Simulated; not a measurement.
# Hg2S: one candidate structure

Aim: relax Hg2S from this start, anti-beta-cristobalite type (Fd-3m, No. 227), and see where it ends.

Program: an electronic-structure code. Level of theory: DFT PBE, scalar-relativistic, plane waves, PAW. These are calculated values, not measurements.

## (1) Starting point

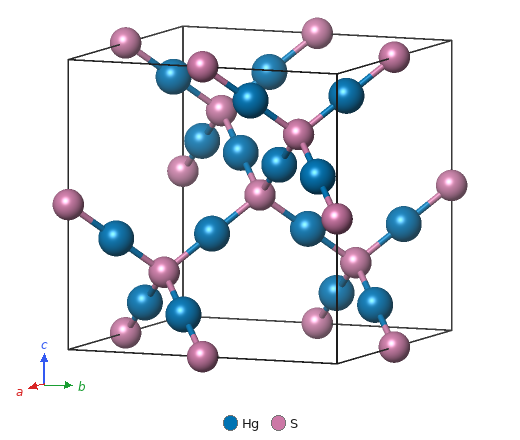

The starting structure, seen slightly off an axis (mercury blue, sulfur pink). The cell drawn here is the conventional one.

Structure file:

```
Hg S
1.0
     0.00000    4.57741    4.57741
     4.57741    0.00000    4.57741
     4.57741    4.57741    0.00000
Hg S
4 2
Direct
  0.62500 0.62500 0.62500
  0.12500 0.62500 0.62500
  0.62500 0.62500 0.12500
  0.62500 0.12500 0.62500
  0.50000 0.50000 0.50000
  0.75000 0.75000 0.75000
```

This is candidate A: anti-beta-cristobalite type (Fd-3m, No. 227).

## (2) A first look at the start (candidate A)

input.yaml

```yaml
crystal:
  lattice:
    - [0.0, 4.5774093562, 4.5774093562]
    - [4.5774093562, 0.0, 4.5774093562]
    - [4.5774093562, 4.5774093562, 0.0]
  atoms:
    - { symbol: Hg, position: [0.625, 0.625, 0.625] }
    - { symbol: Hg, position: [0.125, 0.625, 0.625] }
    - { symbol: Hg, position: [0.625, 0.625, 0.125] }
    - { symbol: Hg, position: [0.625, 0.125, 0.625] }
    - { symbol: S, position: [0.5, 0.5, 0.5] }
    - { symbol: S, position: [0.75, 0.75, 0.75] }
basis:
  ecutwfc: 420
kpoints:
  mp_grid: { grid: [4, 4, 4] }
hamiltonian:
  xc: pbe
scf:
  occupations: { method: gaussian, width: 0.1 }
  lower_state_search: "off"
output:
  forces: true
  stress: true
  eigenvalues: true
```

Launch:

```console
$ dft run input.yaml --threads 1 --pin off --max-ram 2560MiB --backend cpu --events-out ev --progress --plain --runs-dir out
```

What it wrote (excerpt; [...] marks lines left out):

```text
Warning: RAYON_NUM_THREADS=1 ignored (pool sized by the plan → 1); use --threads N
[...]
Pseudopotentials: kind: paw
Pseudopotential: Hg, paw, valence charge 20, recommended cutoff 420 eV (normal), Hg.paw
Pseudopotential: S, paw, valence charge 6, recommended cutoff 420 eV (normal), S.paw
Functional definition: PBE
[...]
Crystal: 6 atoms, lattice volume = 191.818 Å³
Basis set: ecut = 420 eV, 3719 PW (Γ), exchange–correlation on 90×90×90 points (8 copies of the dense FFT grid, shifted against one another)
Bands: 56, of which v1, the nominal top of the filled ones, is band 46 counted from 1 (45 counted from 0)
Symmetry: 48 space group operations
Space group: Fd-3m (ITA 227), of the structure as read, at distance tolerance 5.8e-5 Å
[...]
SCF converged after 7 iterations
Free energy (F): -57036.418325 eV
[...]
E sigma→0 (E₀):  -57036.407468 eV
Entropy (-TS):   -0.021714 eV (-3.619 meV/atom)
Fermi energy:    8.986068 eV
[...]
--- Forces (eV/Å), atoms counted from 1 ---
  atom   1  Hg    -0.00000000     0.00000000     0.00000000
  atom   2  Hg     0.00000000    -0.00000000     0.00000000
  atom   3  Hg     0.00000000     0.00000000     0.00000000
  atom   4  Hg     0.00000000     0.00000000    -0.00000000
  atom   5  S      0.00000000    -0.00000000     0.00000000
  atom   6  S      0.00000000    -0.00000000     0.00000000
[...]
--- Stress (GPa, compression-positive) ---
       48.993708       0.000000      -0.000000
       -0.000000      48.993708      -0.000000
       -0.000000       0.000000      48.993708
  P = ⅓ Tr σ = 48.9937 GPa (489.937 kbar)
--- Band table (eV; the first three rows and the last of 8) ---
[...]
```

Run time: 4.2 s. Hardware: 1 thread of Arm Neoverse V2, shared host; peak memory 0.43 GiB.

The probe gives pressure 49.0 GPa, largest force 0.00 eV/Å, gap on this mesh none (metal). Stress or forces are large, so a loose relaxation on a coarse mesh comes first.

(Part 1 of 4 ends here.)
